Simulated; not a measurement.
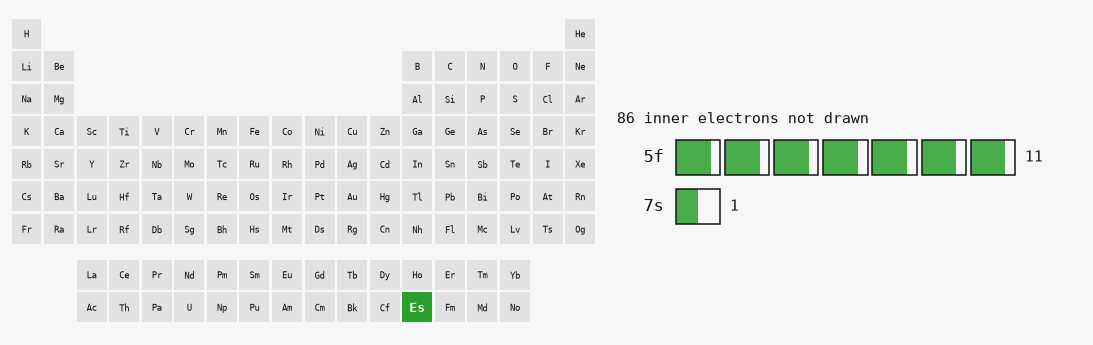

**Figure 1.** Left, the place of einsteinium in the periodic table; right, the outer shells as the input fills them: a box for each of the 2l + 1 orbitals, shaded by the share of the shell that is filled, with the electron count at the right.

## Es⁺: atomic calculation

The Es⁺ ion in the configuration [Rn] 5f11 7s1. Computed at this level: non-relativistic Kohn-Sham, PBE, spin-unpolarised, spherical densities, point nucleus (the in-house radial solver).

**Input**
```
Z 99
configuration [Rn] 5f11 7s1
relativity non-relativistic
functional pbe,pbe
spin unpolarised
nucleus point
threshold 0.001
max_iterations 96
```

Energies in input and log are in hartree, lengths in bohr.

The run was one of a batch that the task file lists, launched with:
```bash
python <driver script> task.json out
```

**Output**
```
1s      1   2.0000       -4299.32569468
2s      1   2.0000        -756.88378798
2p      1   6.0000        -734.14907715
3s      1   2.0000        -195.32983394
3p      1   6.0000        -184.02407080
3d      1  10.0000        -162.89901097
4s      1   2.0000         -51.13861904
4p      1   6.0000         -45.77935764
4d      1  10.0000         -35.74884838
4f      1  14.0000         -21.73698742
5s      1   2.0000         -11.23245734
5p      1   6.0000          -9.05916145
5d      1  10.0000          -5.20615949
5f      1  11.0000          -0.69699003
6s      1   2.0000          -1.63266057
6p      1   6.0000          -1.04940689
7s      1   1.0000          -0.28736387
Etot -30549.52515867904
Ekin 30543.791546196895
Encl -72478.87972711967
Eh 11876.968786482483
Exc -491.4057642387479
err 0.00043726887088567113
it 10
```

**Outcome**

```tsv
quantity	value
outcome	converged
total energy	−30549.5252 hartree
kinetic energy	30543.7915 hartree
electron–nucleus energy	−72478.8797 hartree
Hartree energy	11876.9688 hartree
exchange–correlation energy	−491.405764 hartree
radius at density 0.001 e/bohr³	4.62 bohr
SCF iterations	10
hardware	1 thread of Arm Neoverse N1, 40 GiB of memory available, shared host
```

**What is odd here**

A numerical setting was moved from its usual value: convergence threshold tolx = 0.001. The program ran to the end, and its total energy equals that of the same run with the usual input (−30549.52516 hartree) within 10⁻⁵ hartree, so the oddity leaves no trace in it. Relativity is left out, which matters for an atom this heavy.

Timing: of two timed runs behind this, the shorter took 0.16 s of wall time and the longer 0.2 s, on one thread of Arm Neoverse N1. The machines were shared, so the times are rough.
